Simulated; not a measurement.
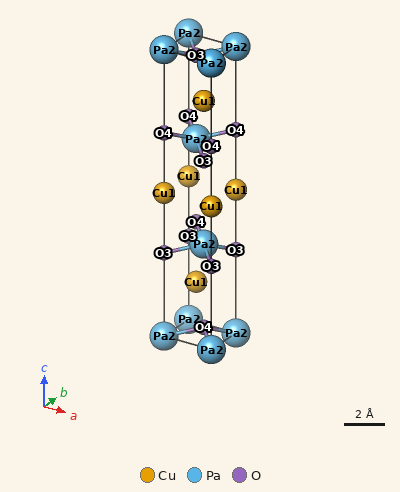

**Figure 1.** The starting structure (ball-and-stick view of the cell 3 times as large as that of the calculation, set on its symmetry axes, seen slightly off an axis; atoms are numbered from 1 in the order of the input).

## Run report: PaCuO2, geometry relaxation (part 1 of 2)

- system: PaCuO2 (R-3m, 4 atoms in the cell)
- method: DFT LDA, scalar-relativistic, plane waves, PAW, spin-polarised

The structure was built on a prototype by a generator; it need not be a known phase. It belongs to a series of runs on one base structure; here: volume × 1.020. Figures and captions count atoms from 1; the log counts them from 0 in places.

Input
```yaml
crystal:
  lattice:
    - [1.8554818425, 1.0712629411, 4.9965572344]
    - [-1.8554818425, 1.0712629411, 4.9965572344]
    - [0.0, -2.1425258826, 4.9965572343]
  atoms:
    - { symbol: Cu, position: [0.5, 0.5, 0.5] }
    - { symbol: Pa, position: [0.0, 0.0, 0.0], spin: 0.05 }
    - { symbol: O, position: [0.2906591392, 0.2906591392, 0.2906591392] }
    - { symbol: O, position: [0.7093408608, 0.7093408608, 0.7093408608] }
basis:
  ecutwfc: 420
  ecutrho_ratio: 4
kpoints:
  mp_grid: { grid: [10, 10, 10] }
hamiltonian:
  xc: lda
scf:
  occupations: { method: gaussian, width: 0.05 }
output:
  forces: true
  stress: true
  eigenvalues: true
  populations: true
magnetization:
  spin_polarized: true
relax:
  f_tol: 0.01
  max_steps: 40
  cell: { stress_tol: 0.1, fix: [volume] }
```

Command:
```bash
dft run input.yaml --threads 4 --pin off --max-ram 4096MiB --backend cpu --events-out ev --progress --plain --runs-dir out
```

The program's output
```
Warning: where an SCF of this run starts from atoms to list the orders of its open shells, Pa (site 1, from 0) starts with 1.24 μB on its 5f shell, in the place of the 0.05 μB that the deck gives it: an open f shell starts with all that it can hold by Hund's first rule. To start from spheres of the given moment, type scf.initial_density.shell_occupations: []
basis.fft_grid_basis auto: the FFT boxes are laid along the combinations [[1, 0, -1], [0, 1, -1], [0, 0, 1]] of the cell's own vectors, 3.711, 3.711 and 5.437 Å long. The dense box has 25×25×40 points. Along the cell's own vectors, as sized, it would have 40×40×40, 2.56 times as many. Of the 12 symmetry operations that the crystal satisfies within crystal.symmetry.tolerance (time reversal apart; of a slab, those that keep its plane) the dense box along the cell's own vectors carries 12, and the one as laid loses 8 of those. basis.fft_grid_basis: typed keeps the cell's own vectors: state it where this run's energies or levels are differenced outside the engine with another run's, or held beside a run that keeps those vectors.
Pa: projections on atomic orbitals take those of the free atom [Xe 4f14 5d10] 5f2 6s2 6p6 6d1 7s2, of charge +0.00 (hamiltonian.pseudopotentials.projection_atoms); the dataset's partial waves leave at most 6.5e-5 of an orbital's norm unspanned inside its sphere
band count auto-derived: 32 (N_el = 44.0; filled up to band 22; 27 by the electrons, moments and atoms)
Engine: dft, aarch64-unknown-linux-gnu
Pseudopotentials: kind: paw
Pseudopotential: Cu, paw, valence charge 19, recommended cutoff 420 eV (normal), Cu.paw
Pseudopotential: Pa, paw, valence charge 13, recommended cutoff 420 eV (normal), Pa.paw
Pseudopotential: O, paw, valence charge 6, recommended cutoff 420 eV (normal), O.paw
Functional definition: SPW92
  exchange = slater_x
  correlation = pw_c
Crystal: 4 atoms, lattice volume = 59.590 Å³
Basis set: ecut = 420 eV, 1163 PW (Γ), FFT grids on a1−a3, a2−a3, a3
Bands: 32, of which v1, the nominal top of the filled ones, is band 22 counted from 1 (21 counted from 0)
Symmetry: 12 space group operations
Space group: R-3m (ITA 166), of the structure as read, at distance tolerance 3.9e-5 Å
Magnetic group: BNS 166.97 (UNI 1327), of the structure as read, at distance tolerance 3.9e-5 Å
k-points: 116 of 1000
Non-local potential: Cu, projectors of the file, l = 0: 3, l = 1: 2, l = 2: 3, l = 3: 1
Non-local potential: Pa, projectors of the file, l = 0: 3, l = 1: 2, l = 2: 2, l = 3: 3
Non-local potential: O, projectors of the file, l = 0: 2, l = 1: 2, l = 2: 1
PAW form: soft (Blöchl's): semilocal exchange-correlation on the pseudo side does not see the compensation charge
PAW frozen core: Cu, regenerated for the run's functional, and the local potential with it (the file was generated under x = pbe(κ = 0.804, μ = 0.2195149727645171), c = pbe(β = 0.06672455060314922))
PAW frozen core: Pa, regenerated for the run's functional, and the local potential with it (the file was generated under x = pbe(κ = 0.804, μ = 0.2195149727645171), c = pbe(β = 0.06672455060314922))
PAW frozen core: O, regenerated for the run's functional, and the local potential with it (the file was generated under x = pbe(κ = 0.804, μ = 0.2195149727645171), c = pbe(β = 0.06672455060314922))
PAW one-centre angular grid: Cu, 590 points (default); XC on 64 Gauss nodes
PAW one-centre angular grid: Pa, 590 points (default); XC on 64 Gauss nodes
PAW one-centre angular grid: O, 110 points (default); XC on 64 Gauss nodes
Initial density: superposition of atomic densities (chi_scale 0.1, normalization cell, long waves kept (reshape's long-wave potential 0.03 eV rms))
Starting moments: Σ|m| = 0.05 μB on 1 of 4 sites
Initial wavefunctions: pseudopotential atomic-orbital guess
Functional: x = slater, c = lda
iter 1 solved again at ethr=2.01e-3 eV; its pass at ethr=3.10e-3 eV (dr2=8.85e-1 eV) is discarded
SCF iter   1: F=—  HF=-20947.989590 eV  |F-HF|=—  |Δ(HF+E_count)|=         —  Δρ=4.98e-2 (↑4.98e-2 ↓4.08e-2)  dr2=8.88e-1  dr2_m=8.18e-1  M=0.000 μB ∫|m|=0.071 μB  β_m=0.30  ethr=2.01e-3  ⟨swp⟩=1.0  Hψ=35526  notcnv=0
Mixer restart at iter 1: flushing history
preconditioner: auto → Resta (q_TF=auto, 2.594 Å⁻¹)  ε∞=8.4  [insulator: Δε(μ)=0.257 eV  Ē_g=10.301 eV  σ=0.050 eV  W_gap=1.00  n_scr=22 (ndim 8)  ℏωp=28.0 eV  f_vac=0.000  D(μ)=0.00/eV (n_scr^D=0)  ε∞_Penn≈8.4]
spin=Collinear: Resta preconditioning applied to the charge; magnetization (m = ρ↑ − ρ↓) channel mixes plain (no charge-response kernel on spin).
SCF iter   2: F=—  HF=-20947.798204 eV  |F-HF|=—  |Δ(HF+E_count)|=   1.91e-1  Δρ=3.46e-2 (↑3.46e-2 ↓2.86e-2)  dr2=2.52e-1  dr2_m=4.06e-1  M=0.000 μB ∫|m|=0.058 μB  β_m=0.56  ethr=2.01e-3  ⟨swp⟩=2.7  Hψ=11976  notcnv=0
SCF iter   3: F=—  HF=-20947.886600 eV  |F-HF|=—  |Δ(HF+E_count)|=   8.84e-2  Δρ=1.83e-2 (↑1.83e-2 ↓1.80e-2)  dr2=4.99e-1  dr2_m=1.88e-2  M=0.000 μB ∫|m|=0.022 μB  β_m=0.46  ethr=5.73e-4  ⟨swp⟩=2.0  Hψ=16213  notcnv=0  defer=491
SCF iter   4: F=—  HF=-20947.755397 eV  |F-HF|=—  |Δ(HF+E_count)|=   1.31e-1  Δρ=6.67e-3 (↑5.99e-3 ↓6.67e-3)  dr2=6.05e-2  dr2_m=4.39e-4  M=0.000 μB ∫|m|=0.016 μB  β_m=0.49  ethr=5.73e-4  ⟨swp⟩=2.0  Hψ=14346  notcnv=0  defer=491
SCF iter   5: F=—  HF=-20947.759882 eV  |F-HF|=—  |Δ(HF+E_count)|=   4.49e-3  Δρ=2.34e-3 (↑2.05e-3 ↓2.34e-3)  dr2=1.04e-2  dr2_m=5.19e-5  M=-0.000 μB ∫|m|=0.007 μB  β_m=0.70  ethr=1.37e-4  ⟨swp⟩=2.0  Hψ=11132  notcnv=0  defer=476
SCF iter   6: F=—  HF=-20947.764704 eV  |F-HF|=—  |Δ(HF+E_count)|=   4.82e-3  Δρ=6.34e-4 (↑5.75e-4 ↓6.34e-4)  dr2=1.32e-3  dr2_m=2.35e-6  M=0.000 μB ∫|m|=0.001 μB  β_m=0.85  ethr=2.37e-5  ⟨swp⟩=2.0  Hψ=12748  notcnv=0  defer=476
SCF iter   7: F=—  HF=-20947.765018 eV  |F-HF|=—  |Δ(HF+E_count)|=   3.14e-4  Δρ=1.94e-4 (↑1.88e-4 ↓1.94e-4)  dr2=4.96e-5  dr2_m=1.21e-6  M=-0.000 μB ∫|m|=0.000 μB  β_m=0.92  ethr=2.99e-6  ⟨swp⟩=2.0  Hψ=13442  notcnv=0  defer=476
SCF iter   8: F=—  HF=-20947.765052 eV  |F-HF|=—  |Δ(HF+E_count)|=   3.43e-5  Δρ=7.97e-5 (↑7.74e-5 ↓7.97e-5)  dr2=1.20e-5  dr2_m=1.26e-8  M=0.000 μB ∫|m|=0.000 μB  β_m=0.96  ethr=1.13e-7  ⟨swp⟩=2.1  Hψ=8835  notcnv=0  defer=476
SCF iter   9: F=—  HF=-20947.765071 eV  |F-HF|=—  |Δ(HF+E_count)|=   1.86e-5  Δρ=3.20e-5 (↑3.20e-5 ↓3.12e-5)  dr2=2.25e-6  dr2_m=1.03e-9  M=-0.000 μB ∫|m|=0.000 μB  β_m=0.98  ethr=2.74e-8  ⟨swp⟩=2.0  Hψ=11600  notcnv=0  defer=476
SCF iter  10: F=—  HF=-20947.765071 eV  |F-HF|=—  |Δ(HF+E_count)|=   2.47e-7  Δρ=5.85e-6 (↑5.85e-6 ↓4.98e-6)  dr2=7.14e-8  dr2_m=2.96e-9  M=-0.000 μB ∫|m|=0.000 μB  β_m=0.99  ethr=5.11e-9  ⟨swp⟩=2.0  Hψ=10704  notcnv=0  defer=476
SCF iter  11: F=-20947.765071 eV  HF=-20947.765071 eV  |F-HF|=1.28e-8  |Δ(HF+E_count)|=   8.28e-9  Δρ=2.67e-6 (↑2.67e-6 ↓2.22e-6)  dr2=1.45e-8  dr2_m=3.07e-11  M=0.000 μB ∫|m|=0.000 μB  ethr=1.62e-10  ⟨swp⟩=7.4  Hψ=25944  notcnv=0
WARN: the starting moments were not kept: the SCF closed with an absolute magnetisation of 5.2e-6 μB, where they sum to 0.05 μB in size (1 site). That is at most 0.1 of that sum. Measured as dr2_m measures the in/out step, that magnetisation stands 7.5e-12 eV from none, at or under the dr2_threshold of 1.0e-7 eV: it is no larger than a step whose dr2_m would equal this threshold. The system may hold no moment; this SCF shows only that its start led to no more than that. To try another start: raise the starting moments (crystal.atoms[].spin, magnetization.per_species, magnetization.initial_magnetization, or on a non-collinear deck that types none of these the spinor_matrix: blocks that start its atoms; where the total moment is fixed, keep their sum and leave initial_magnetization as it is; typed ones take the place of any that the run laid by itself, positive ones on a crystal's lanthanoids without a Hubbard term where scf.initial_density.shell_occupations: [] is typed) or, if the notice of its spin-set hold's release reads "site moments contracting" or "site moments show no strong build", lengthen the hold (scf.mixing.spin_hold: { on: { confirm: 4 } }). Each may lead to a state that holds a moment. A second SCF, from the converged charge density, with the starting moments and any scf.initial_density.shell_occupations laid on it anew, would have followed, and was not run: the deck does not ask for one (magnetization.retry_lost_moments is false, the default). To let it run, set magnetization.retry_lost_moments: true and run the deck again, where that key's refused combinations let it; where memory then withholds it, that run's warning says so.
SCF 1 converged in 11 iterations: F = -20947.765071 eV  dr2 = 1.45e-8
  greatest PAW one-centre occupation: 1.000 electrons in one spin orbital (limit 2), on the Cu atom at site 0 (counted from 0), in its partial waves of l = 0
relax step   1: F+E_penalty+E_count = -20947.76507075 eV  Δ(F+E_penalty+E_count) = +0.000e0 eV  max|allowed force component| = 1.415e-1 eV/Å  Δτ_max = 0.0000 Å  P = -3.237 GPa  Ω = 59.590 Å³  fix = [volume]  reactions: volume -3.237 GPa  (11 SCF iters, dr2 threshold 1.00e-7 eV, accepted)
Basis set: ecut = 420 eV, 1175 PW (Γ), FFT grids on a1−a3, a2−a3, a3
Initial density: handed on by an earlier stage of this run
Starting moments: Σ|m| = 0.05 μB on 1 of 4 sites; this step starts from the density that it was given
Initial wavefunctions: those handed on with the density
iter 1 solved again at ethr=1.30e-5 eV; its pass at ethr=3.10e-3 eV (dr2=5.72e-3 eV) is discarded
SCF iter   1: F=—  HF=-20947.773658 eV  |F-HF|=—  |Δ(HF+E_count)|=         —  Δρ=1.53e-3 (↑1.53e-3 ↓1.53e-3)  dr2=5.65e-3  dr2_m=6.17e-8  M=-0.000 μB ∫|m|=0.000 μB  β_m=0.65  ethr=1.30e-5  ⟨swp⟩=1.1  Hψ=37490  notcnv=0
preconditioner: auto → Resta (q_TF=auto, 2.594 Å⁻¹)  ε∞=8.8  [insulator: Δε(μ)=0.415 eV  Ē_g=10.059 eV  σ=0.050 eV  W_gap=1.00  n_scr=22 (ndim 8)  ℏωp=28.0 eV  f_vac=0.000  D(μ)=0.00/eV (n_scr^D=0)  ε∞_Penn≈8.8]
spin=Collinear: Resta preconditioning applied to the charge; magnetization (m = ρ↑ − ρ↓) channel mixes plain (no charge-response kernel on spin).
SCF iter   2: F=—  HF=-20947.772728 eV  |F-HF|=—  |Δ(HF+E_count)|=   9.30e-4  Δρ=1.27e-3 (↑1.27e-3 ↓1.27e-3)  dr2=2.43e-3  dr2_m=1.16e-8  M=-0.000 μB ∫|m|=0.000 μB  β_m=0.39  ethr=1.28e-5  ⟨swp⟩=2.0  Hψ=12926  notcnv=0
SCF iter   3: F=—  HF=-20947.772432 eV  |F-HF|=—  |Δ(HF+E_count)|=   2.96e-4  Δρ=5.12e-4 (↑5.11e-4 ↓5.12e-4)  dr2=9.36e-4  dr2_m=1.06e-8  M=-0.000 μB ∫|m|=0.000 μB  β_m=0.39  ethr=5.52e-6  ⟨swp⟩=2.1  Hψ=11877  notcnv=0
SCF iter   4: F=—  HF=-20947.772353 eV  |F-HF|=—  |Δ(HF+E_count)|=   7.86e-5  Δρ=2.52e-4 (↑2.52e-4 ↓2.52e-4)  dr2=2.58e-4  dr2_m=3.38e-9  M=-0.000 μB ∫|m|=0.000 μB  β_m=0.52  ethr=2.13e-6  ⟨swp⟩=2.0  Hψ=8235  notcnv=0
SCF iter   5: F=—  HF=-20947.772444 eV  |F-HF|=—  |Δ(HF+E_count)|=   9.10e-5  Δρ=1.64e-4 (↑1.64e-4 ↓1.64e-4)  dr2=8.87e-5  dr2_m=1.74e-10  M=-0.000 μB ∫|m|=0.000 μB  β_m=0.76  ethr=5.87e-7  ⟨swp⟩=1.7  Hψ=7595  notcnv=0
SCF iter   6: F=—  HF=-20947.772522 eV  |F-HF|=—  |Δ(HF+E_count)|=   7.79e-5  Δρ=6.88e-5 (↑6.87e-5 ↓6.88e-5)  dr2=1.04e-5  dr2_m=1.38e-11  M=-0.000 μB ∫|m|=0.000 μB  β_m=0.88  ethr=2.01e-7  ⟨swp⟩=2.0  Hψ=11600  notcnv=0
SCF iter   7: F=—  HF=-20947.772525 eV  |F-HF|=—  |Δ(HF+E_count)|=   2.68e-6  Δρ=1.00e-5 (↑1.00e-5 ↓9.98e-6)  dr2=2.43e-7  dr2_m=2.38e-13  M=0.000 μB ∫|m|=0.000 μB  β_m=0.79  ethr=2.37e-8  ⟨swp⟩=2.0  Hψ=11548  notcnv=0
SCF iter   8: F=—  HF=-20947.772525 eV  |F-HF|=—  |Δ(HF+E_count)|=   1.42e-7  Δρ=7.70e-6 (↑7.69e-6 ↓7.70e-6)  dr2=8.51e-8  dr2_m=3.42e-14  M=0.000 μB ∫|m|=0.000 μB  β_m=0.89  ethr=5.52e-10  ⟨swp⟩=2.0  Hψ=12528  notcnv=0
SCF iter   9: F=-20947.772524 eV  HF=-20947.772525 eV  |F-HF|=1.79e-7  |Δ(HF+E_count)|=   9.24e-8  Δρ=7.45e-6 (↑7.45e-6 ↓7.45e-6)  dr2=2.01e-7  dr2_m=2.05e-15  M=0.000 μB ∫|m|=0.000 μB  ethr=1.93e-10  ⟨swp⟩=1.6  Hψ=20433  notcnv=0
the starting moments were not kept: the SCF closed with an absolute magnetisation of 1.5e-8 μB, where they sum to 0.05 μB in size (1 site). That is at most 0.1 of that sum. Measured as dr2_m measures the in/out step, that magnetisation stands 7.4e-17 eV from none, at or under the dr2_threshold of 4.0e-7 eV: it is no larger than a step whose dr2_m would equal this threshold.
SCF 2 converged in 9 iterations: F = -20947.772524 eV  dr2 = 2.01e-7
relax step   2: F+E_penalty+E_count = -20947.77252450 eV  Δ(F+E_penalty+E_count) = -7.454e-3 eV  max|allowed force component| = 2.554e-2 eV/Å  Δτ_max = 0.0138 Å  P = -0.740 GPa  Ω = 59.590 Å³  energy of the carried Pulay correction = -4.020e-17 eV  fix = [volume]  reactions: volume -0.740 GPa  (9 SCF iters, dr2 threshold 4.00e-7 eV, accepted)
Basis set: ecut = 420 eV, 1151 PW (Γ), FFT grids on a1−a3, a2−a3, a3
iter 1 solved again at ethr=4.49e-7 eV; its pass at ethr=3.10e-3 eV (dr2=1.97e-4 eV) is discarded
```

The LDA fixed-volume relaxation behind this (4 atoms in its input) needed 54 s on 4 threads of Arm Neoverse N1, with a peak memory of 0.65 GiB. The host was shared with other jobs. The program was a development build.
